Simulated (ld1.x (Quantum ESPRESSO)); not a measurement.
**Hg: generating and testing an RRKJ potential**

Do these settings give a usable potential? It is generated, then checked for transferability, scattering, ghosts and hardness.

Method: ld1.x (Quantum ESPRESSO) 7.5, LDA (PW92), scalar-relativistic.

### 1 The design

Typed settings, in words:

* element: mercury (Hg, Z = 80)
* type: norm-conserving RRKJ (Kleinman–Bylander form)
* frozen core: [Kr] 4d10 4f14
* valence charge: 20
* reference configuration: 5s2 5p6 5d10 6s2 6p0
* partial waves: 5p (bound): rc 1.45 bohr; 5d (bound): rc 2.00 bohr; 5s (bound): rc 1.10 bohr
* occupied shells without a wave: 6s
* local potential: the s channel
* core correction: a·sin(br)/r model core, default radius (core density twice the valence density)

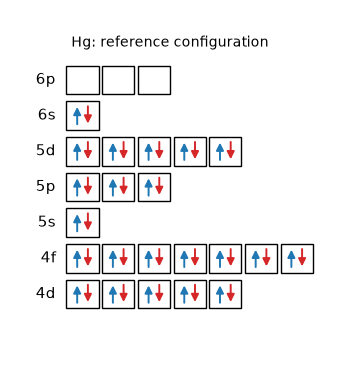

The outer shells as boxes. The arrows follow Hund's rule for the drawing; the calculation itself is spin-unpolarised.

An earlier all-electron run gives the scale for the radii.

All-electron outer shells of the reference configuration (LDA (PW92), scalar-relativistic, ld1.x):

```csv
shell,level (eV),outermost node (bohr),outermost maximum (bohr)
4d,-348.68,0.20,0.40
5s,-118.56,0.47,0.82
4f,-96.33,–,0.37
5p,-66.76,0.51,0.92
5d,-10.07,0.55,1.17
6s,-7.13,1.08,2.21
6p,-1.18,1.27,3.26
```

### 2 Generation

Contents of Hg.in:

```
 &input
   title='Hg', zed=80., rel=1, dft='PW', iswitch=3,
   config='[Xe] 4f14 5d10 6s2 6p0',
   nld=3, rlderiv=2.20, eminld=-11.0, emaxld=5.0, deld=0.04
 /
 &inputp
   pseudotype=2, tm=.false., rho0=0.01, lloc=0,
   nlcc=.true.,
   file_pseudopw='Hg.UPF', file_wfcaegen='ae.wfc', file_wfcncgen='nc.wfc', file_beta='beta', file_chi='chi'
 /
3
5P  2  1   6.00   0.00  1.45  1.45  0.0
5D  3  2  10.00   0.00  2.00  2.00  0.0
5S  1  0   2.00   0.00  1.10  1.10  0.0
 &test
   configts(1)='5s2 5p6 5d10 6s2 6p0'
 /
```

Started as:

```
$ ld1.x < Hg.in > Hg.out
```

The output, Hg.out (without the banner and most projector matrices):

```text
     Program LD1 v.7.5
     --------------------------- All-electron run ----------------------------

     Hg
     scalar relativistic calculation

     atomic number is 80.00
     dft =PW   lsd =0 sic =0 latt =0  beta=0.20 tr2=1.0E-14
     Exchange-correlation= PW
                           (   1   4   0   0   0   0   0)
     mesh =1279 r(mesh) =  98.78773 a.u. xmin = -7.00 dx = 0.01250
     1 Ry =  13.60569312 eV, c = 137.03599908

     n l     nl                  e(Ry)          e(Ha)          e(eV)
     1 0     1S 1( 2.00)     -6109.3419     -3054.6709    -83121.8307
     2 0     2S 1( 2.00)     -1082.8636      -541.4318    -14733.1098
     2 1     2P 1( 6.00)      -934.0125      -467.0063    -12707.8875
     3 0     3S 1( 2.00)      -256.9416      -128.4708     -3495.8682
     3 1     3P 1( 6.00)      -213.9488      -106.9744     -2910.9215
     4 0     4S 1( 2.00)       -56.4431       -28.2215      -767.9468
     4 1     4P 1( 6.00)       -42.3458       -21.1729      -576.1441
     3 2     3D 1(10.00)      -168.6771       -84.3386     -2294.9695
     5 0     5S 1( 2.00)        -8.7139        -4.3570      -118.5589
     5 1     5P 1( 6.00)        -4.9068        -2.4534       -66.7605
     4 2     4D 1(10.00)       -25.6277       -12.8139      -348.6826
     4 3     4F 1(14.00)        -7.0798        -3.5399       -96.3250
     5 2     5D 1(10.00)        -0.7401        -0.3700       -10.0691
     6 0     6S 1( 2.00)        -0.5239        -0.2620        -7.1283
     6 1     6P 1( 0.00)        -0.0870        -0.0435        -1.1835

     final scf error:  6.2E-15 reached in  37 iterations

     Etot =  -39223.948284 Ry,  -19611.974142 Ha, -533669.003419 eV

     Ekin =   44033.233741 Ry,   22016.616871 Ha,  599102.665495 eV
     Encl =  -97747.019435 Ry,  -48873.509717 Ha,-1329915.950119 eV
     Eh   =   15209.060212 Ry,    7604.530106 Ha,  206929.805929 eV
     Exc  =    -719.222802 Ry,    -359.611401 Ha,   -9785.524725 eV

     normalization and overlap integrals

     s(1S/1S) =  1.000000  <r> =   0.0166  <r2> =    0.0004  r(max) =   0.0102
     s(2S/2S) =  1.000000  <r> =   0.0700  <r2> =    0.0058  r(max) =   0.0589
     s(2P/2P) =  1.000000  <r> =   0.0633  <r2> =    0.0049  r(max) =   0.0488
     s(3S/3S) =  1.000000  <r> =   0.1808  <r2> =    0.0374  r(max) =   0.1662
     s(3P/3P) =  1.000000  <r> =   0.1822  <r2> =    0.0385  r(max) =   0.1662
     s(4S/4S) =  1.000000  <r> =   0.3995  <r2> =    0.1801  r(max) =   0.3746
     s(4P/4P) =  1.000000  <r> =   0.4258  <r2> =    0.2060  r(max) =   0.3938
     s(3D/3D) =  1.000000  <r> =   0.1651  <r2> =    0.0319  r(max) =   0.1361
     s(5S/5S) =  1.000000  <r> =   0.9003  <r2> =    0.9094  r(max) =   0.8232
     s(5P/5P) =  1.000000  <r> =   1.0386  <r2> =    1.2205  r(max) =   0.9212
     s(4D/4D) =  1.000000  <r> =   0.4492  <r2> =    0.2331  r(max) =   0.4037
     s(4F/4F) =  1.000000  <r> =   0.4826  <r2> =    0.2811  r(max) =   0.3653
     s(5D/5D) =  1.000000  <r> =   1.5013  <r2> =    2.6962  r(max) =   1.1682
     s(6S/6S) =  1.000000  <r> =   2.6781  <r2> =    8.2411  r(max) =   2.2100
     s(6P/6P) =  1.000000  <r> =   4.3611  <r2> =   22.8725  r(max) =   3.2559

     ------------------------ End of All-electron run ------------------------

     --------------------- Generating NC pseudopotential ---------------------

      Generating local pot.: lloc=0, matching radius rcloc =   1.1000

      Computing core charge for nlcc:

       r > 0.72 : true rho core
       r < 0.72 : rho core = a sin(br)/r    a=  58.15  b=   3.74

      Integrated core pseudo-charge :  16.61

      Wfc   5P  rcut= 1.445  Estimated cut-off energy=       87.60 Ry
      This function has    0 nodes for 0 < r <    1.445

      Wfc   5D  rcut= 2.000  Estimated cut-off energy=       59.08 Ry
      This function has    0 nodes for 0 < r <    2.000

     ------------------- End of pseudopotential generation -------------------

     [... the all-electron block is printed once more ...]


     Computing logarithmic derivative in   2.19623
     Computing logarithmic derivative in   2.19623
     Computing the partial wave expansion
       no projector for channel:   0
     R is outside the sphere for l=    1 j= 0.00
     R is outside the sphere for l=    2 j= 0.00

     ---------------------- Testing the pseudopotential ----------------------

     Hg
     scalar relativistic calculation

     atomic number is 80.00   valence charge is 20.00
     dft =PW   lsd =0 sic =0 latt =0  beta=0.20 tr2=1.0E-14
     mesh =1279 r(mesh) =  98.78773 xmin = -7.00 dx = 0.01250

     n l     nl             e AE (Ry)        e PS (Ry)    De AE-PS (Ry)
     1 0     5S   1( 2.00)       -8.71392       -8.71400        0.00009
     2 1     5P   1( 6.00)       -4.90681       -4.90681        0.00000
     3 2     5D   1(10.00)       -0.74006       -0.74006        0.00000
     2 0     6S   1( 2.00)       -0.52392       -0.55035        0.02643  !
     3 1     6P   1( 0.00)       -0.08699       -0.08983        0.00284

     eps = 2.5E-15  iter = 15

     Etot =  -39223.948284 Ry,  -19611.974142 Ha, -533669.003419 eV
     Etotps =  -354.065752 Ry,    -177.032876 Ha,   -4817.309969 eV

     Ekin =      94.909718 Ry,      47.454859 Ha,    1291.312495 eV
     Encl =    -639.516466 Ry,    -319.758233 Ha,   -8701.064780 eV
     Ehrt =     261.236659 Ry,     130.618330 Ha,    3554.305821 eV
     Ecxc =     -78.563265 Ry,     -39.281633 Ha,   -1068.907677 eV
     (Ecc =     -43.476463 Ry,     -21.738231 Ha,    -591.527412 eV)
     Epseu=       7.867602 Ry,       3.933801 Ha,     107.044172 eV

     ---------------------- End of pseudopotential test ----------------------
```

Wall time 4.1 s (1 thread of Neoverse-V1, shared host). (Generation and the later configuration tests together.)

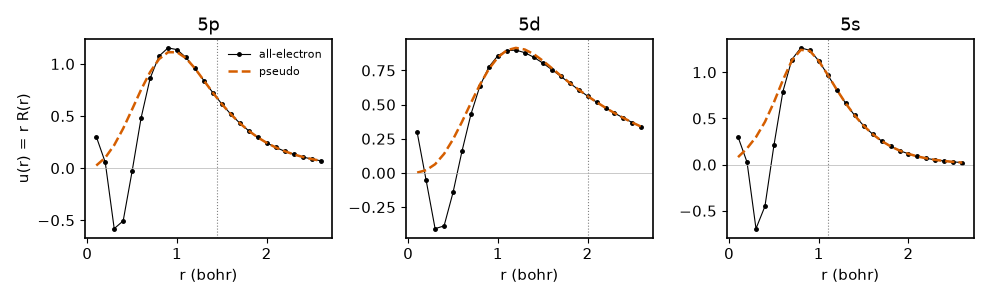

All-electron and pseudo partial waves (5p, 5d, 5s), with the matching radii dotted. The curves join 26 sampled radii, too few to resolve the innermost nodes.

[end of part 1 of 2]
